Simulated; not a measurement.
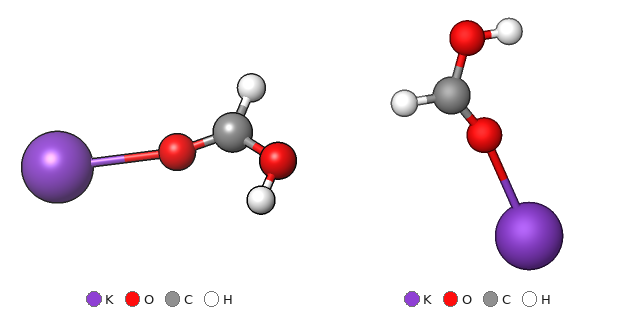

Both panels show the same species.

Charge +1, singlet. Computed geometry: PBE0-D4/def2-TZVP optimisation.

Question: Which formula does it have?

Answer: CH2KO2(+), 6 atoms: 1 carbon, 2 hydrogen, 1 potassium and 2 oxygen.

Question: Count the bonded pairs by element.

Answer: 2 C–O, 1 K–O, 1 O–H, 1 C–H. Sticks follow a distance rule.

More results for the same structure follow; atom numbers are the same in all pictures, views and colours differ.

**Shape**

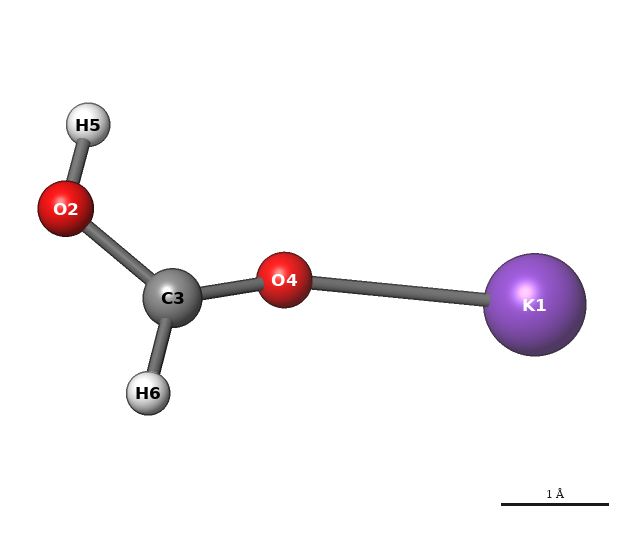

Numbered structure.

Question: Describe the coordination of atom 2.

Answer: O2 has 2 neighbours (C3 at 1.31, H5 at 0.97 Å); the arrangement is bent.

Question: How are the neighbours of atom 3 arranged?

Answer: C3 has 3 neighbours (O2 at 1.31, O4 at 1.21, H6 at 1.10 Å); the arrangement is trigonal planar.

Question: Which bond is the longest?

Answer: K1–O4, 2.554 Å.

**Electronic properties**

Level of theory: RKS PBE0-D4/def2-TZVPPD.

Question: What is the HOMO energy (Kohn–Sham orbital)?

Answer: −13.03 eV.

Question: Give the LUMO energy (Kohn–Sham orbital) at this level.

Answer: −4.66 eV.

**Thermal motion**

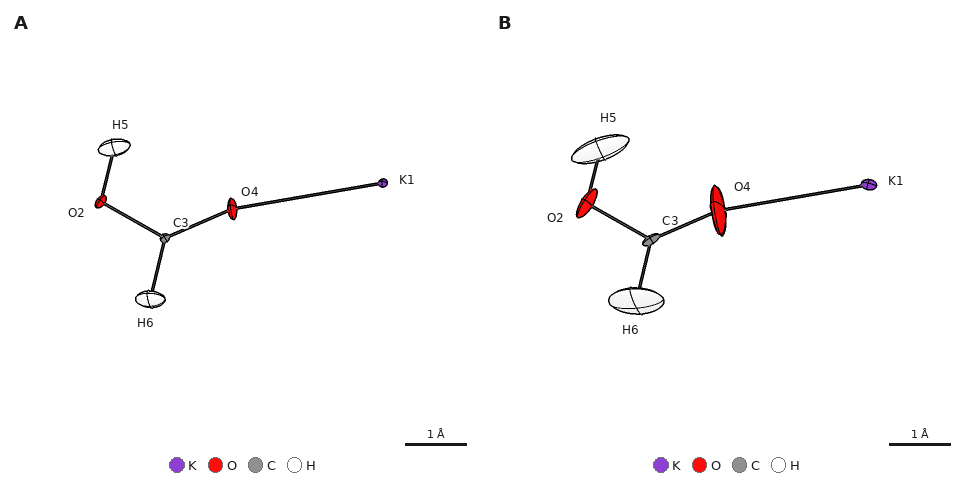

Displacement ellipsoids at the 50 % level, from the internal vibrations of the free molecule (harmonic, no overall translation or rotation; no half-axis is drawn under 0.075 Å). Vibrations computed with RKS PBE0-D4/def2-TZVP. One panel is for 100 K, the other for 600 K.

Question: Which panel is for 600 K?

Answer: B.

Question: How much does the mean-square displacement of O4 grow, and why?

Answer: U_eq goes from 0.0098 to 0.0505 Å², a factor of 5.1. Modes below kT (417 cm⁻¹ at 600 K) grow about in proportion to T, and the lowest lies at 81 cm⁻¹; the mean-square amplitude of a mode is its zero-point value times coth(ħω/2kT), which comes close to 1 only above about 3kT.

**Charges**

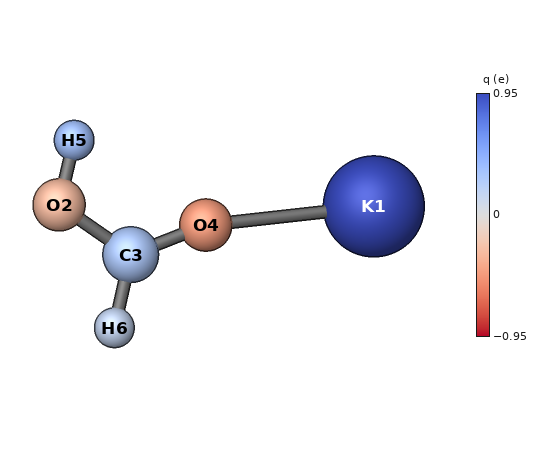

Atoms are coloured by their Mulliken charges. Method: RKS PBE0-D4/def2-TZVP.

Question: Which atom carries the highest charge (most positive or least negative)?

Answer: K1 (0.95 e).

Question: And the lowest?

Answer: O4 (−0.46 e).

List the Mulliken charges.

| atom | value (e) |
| --- | --- |
| K1 | 0.95 |
| O2 | −0.29 |
| C3 | 0.29 |
| O4 | −0.46 |
| H5 | 0.35 |
| H6 | 0.16 |

Mulliken values depend strongly on the basis set and can even reverse the polarity of a bond.

Wall-clock times with 6 atoms in the input: PBE0-D4/def2-TZVPPD, 3.4 s; PBE0-D4/def2-TZVP relaxation, 29 s; PBE0-D4/def2-TZVP vibrational analysis, 94 s. They ran on 2 threads (processor not recorded). Launch command: `dft run in.yaml --threads 2 --pin off --events-out ev --progress --plain --max-ram 5222MiB`. Each time covers all that its run computed. The program was a development build.
